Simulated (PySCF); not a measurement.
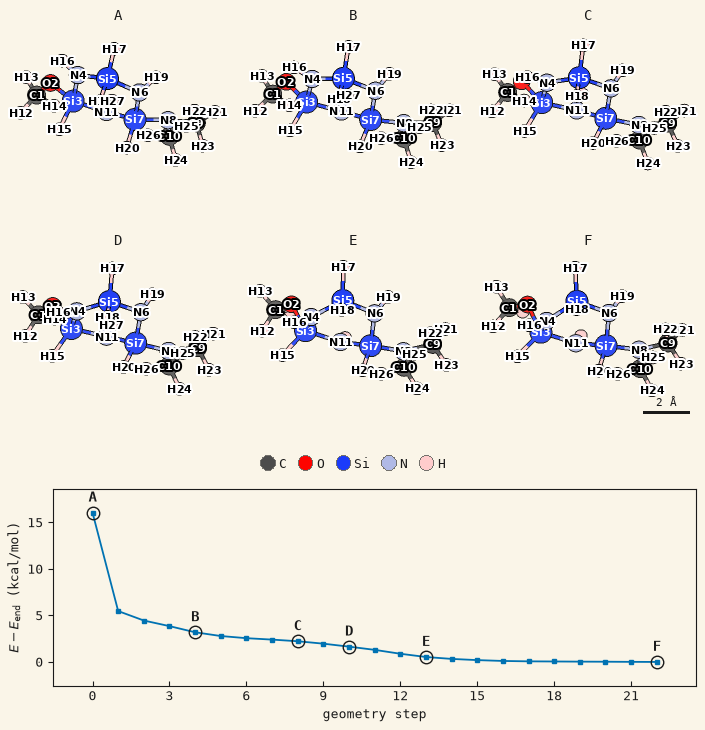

Frames of a relaxation of C$_{3}$H$_{16}$N$_{4}$OSi$_{3}$, marked on the history of the run. Style: ball-and-stick. Shown from a free direction.

The start comes from GFN2-xTB. Its atoms were then displaced at random by about 0.01 Å.

The calculation used PySCF 2.14.0, density-fitted response routines, PBE0-D3(BJ)/def2-SVP geometry optimisation, gas phase. 

Question: What happens along the run?

Answer: After 22 geometry steps the energy has fallen by 16.1 kcal/mol. The largest move after the best rigid fit is that of H16, 1.93 Å. By element the largest moves are H 1.93 Å, N 0.98 Å, C 0.57 Å, O 0.34 Å, Si 0.30 Å. Some distances before and after: Si5–H17 1.444 → 1.497 Å, C9–H23 1.058 → 1.109 Å, N4–H16 0.967 → 1.017 Å, O2–Si3 1.629 → 1.664 Å. Bond angles that change, for instance: O2–Si3–N4 101.1° → 112.3°, N6–Si5–H18 105.4° → 114.9°, Si3–N4–Si5 120.8° → 129.9°. Among other motions, torsion angles change about C1–O2 by about 30°, O2–Si3 by about 20°. From step 0 to 4: H16 moves most (0.43 Å), energy −12.9 kcal/mol. From step 4 to 8: H16 moves most (0.49 Å), energy −0.96 kcal/mol. From step 8 to 10: H16 moves most (0.48 Å), energy −0.58 kcal/mol. From step 10 to 13: H27 moves most (0.56 Å), energy −1.11 kcal/mol. From step 13 to 22: H12 moves most (0.30 Å), energy −0.53 kcal/mol.

```csv
step,"E − E(0), kcal/mol"
0,0.00
1,-10.58
2,-11.60
3,-12.20
4,-12.86
5,-13.26
6,-13.50
7,-13.65
8,-13.83
9,-14.09
10,-14.41
11,-14.75
12,-15.17
13,-15.52
14,-15.72
15,-15.85
16,-15.94
17,-15.99
18,-16.00
19,-16.02
20,-16.03
21,-16.04
22,-16.05
```

The PBE0-D3(BJ)/def2-SVP geometry optimisation behind this (27 atoms in its input) took 8.4 min (wall time) on 2 threads of Intel Xeon Platinum 8488C, with a peak memory of 1.8 GiB. The host was shared, so the time is rough.
